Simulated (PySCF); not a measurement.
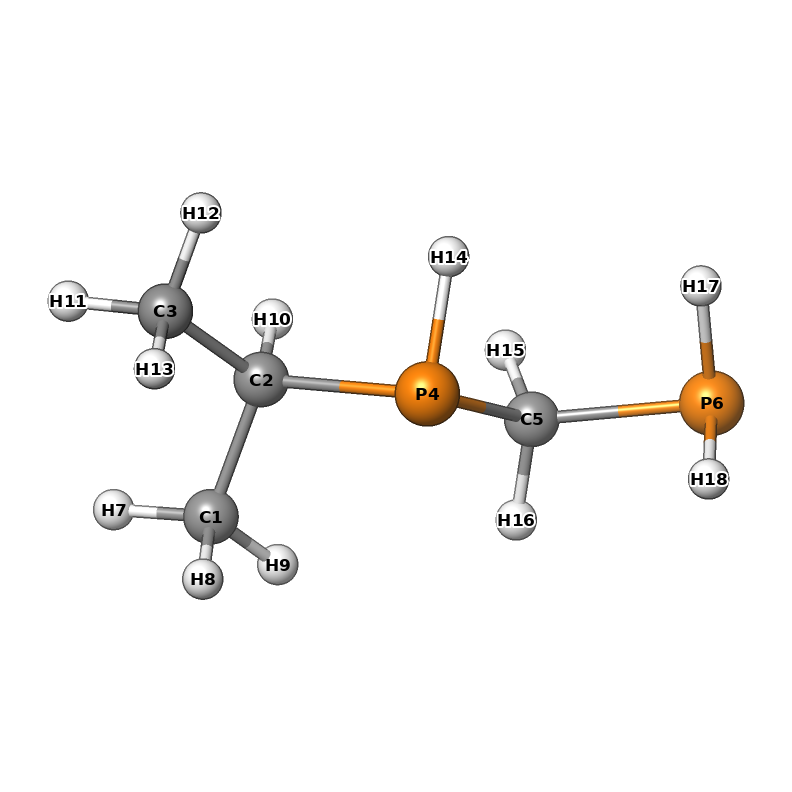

Computed geometry: GFN2-xTB optimisation. No frequency run is at hand to confirm it as a minimum. Properties computed with B3LYP/pcJ-1 indirect spin-spin coupling, non-relativistic, gas phase (PySCF 2.14.0). Isotopes: 13C, 1H, 31P.

Give the spin–spin coupling constants of these pairs, with the number of bonds between them: C2/P4, P4/H14, P4/C5, C1/P4, P4/H16, P6/H16, P4/H13, P4/H9.

```csv
pair,bonds apart,J (Hz)
"C2, P4",1,−16.8
"P4, H14",1,184.6
"P4, C5",1,−37.9
"C1, P4",2,26.0
"P4, H16",2,17.6
"P6, H16",2,11.2
"P4, H13",3,7.9
"P4, H9",3,4.8
```

The geometry is semi-empirical. Around P such bond lengths and angles can be off by a tenth of an ångström or more and by several degrees, and values that hang on the shape move with them.

Timing: the B3LYP/pcJ-1 indirect spin-spin coupling run behind this (18 atoms in its input) needed 76 s of wall time on one thread (processor not recorded).
